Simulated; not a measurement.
```sh
dft run in.yaml --threads 2 --pin off --events-out ev --progress --plain --max-ram 4352MiB
```

```yaml
crystal:
  periodic: [false, false, false]
  atoms:
    - {symbol: B, position_ang: [0.533354, 1.666788, -0.155865]}
    - {symbol: C, position_ang: [0.214542, 0.613053, -0.963787]}
    - {symbol: Si, position_ang: [-0.575582, -0.534575, 0.249637]}
    - {symbol: O, position_ang: [0.238465, -1.952330, 0.455217]}
    - {symbol: H, position_ang: [0.312772, 0.350098, -2.005729]}
    - {symbol: H, position_ang: [0.767836, 2.513568, 0.624256]}
    - {symbol: H, position_ang: [-0.661882, 0.237091, 1.530117]}
    - {symbol: H, position_ang: [-1.938319, -0.947215, -0.155949]}
    - {symbol: H, position_ang: [1.188130, -1.887072, 0.568536]}
basis:
  gaussian: {orbitals: def2-TZVPP}
hamiltonian: {xc: {name: wB97M-V}}
```

Work out the structure from the coordinates.

The molecule is CH5BOSi. This geometry has C1 symmetry. Coordination: 1 B linear; 1 C trigonal planar; 1 Si tetrahedral; 1 O bent.

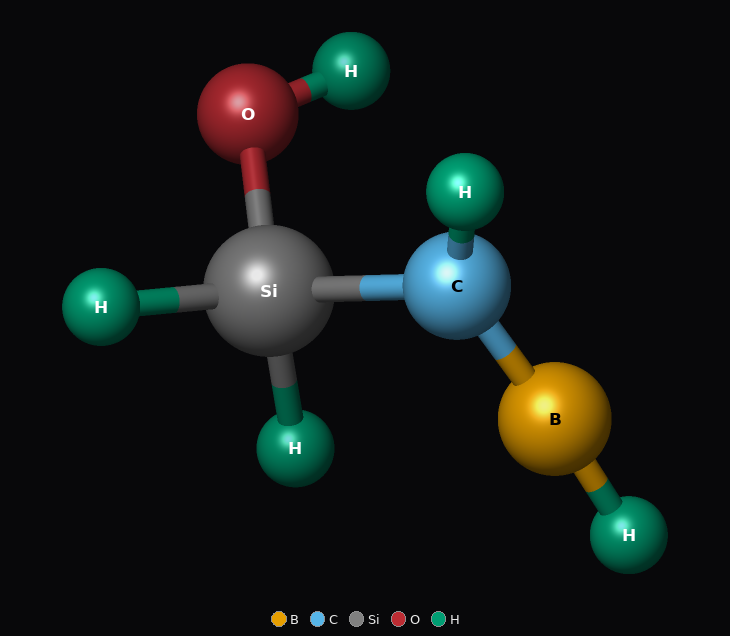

Time and hardware: the wB97M-V/def2-TZVPP run behind this (9 atoms in its input) took 10 s of wall time on 2 threads of Arm Neoverse V1. The host was shared, so the time is rough. The program was a development build.
